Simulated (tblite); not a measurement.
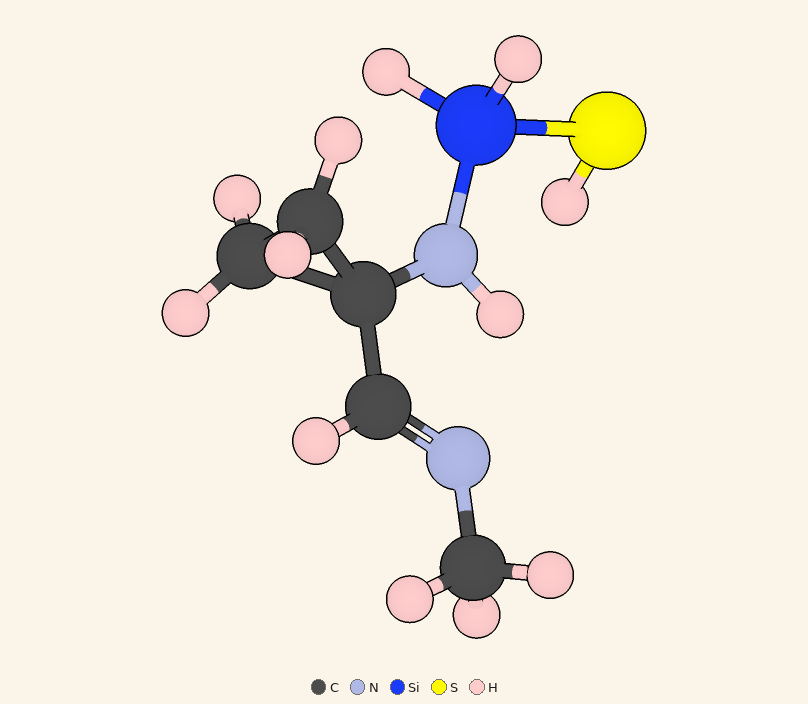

The picture comes from a calculation with tblite.

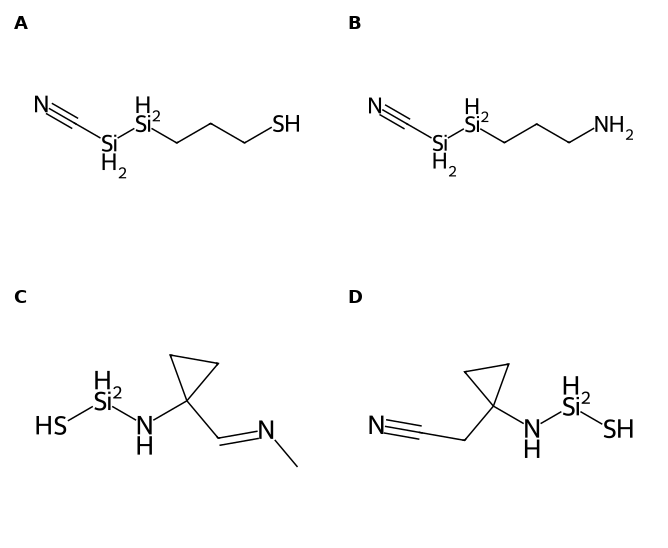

Which structural formula matches the 3D model?

C, `C/N=C/C1(N[SiH2]S)CC1`.

Run times: 4 timed runs behind this (inputs of 19 to 21 atoms) took 1.5 to 1.8 s of wall time each, on one thread of Arm Neoverse N1. The hosts were shared with other jobs, which can slow a run.
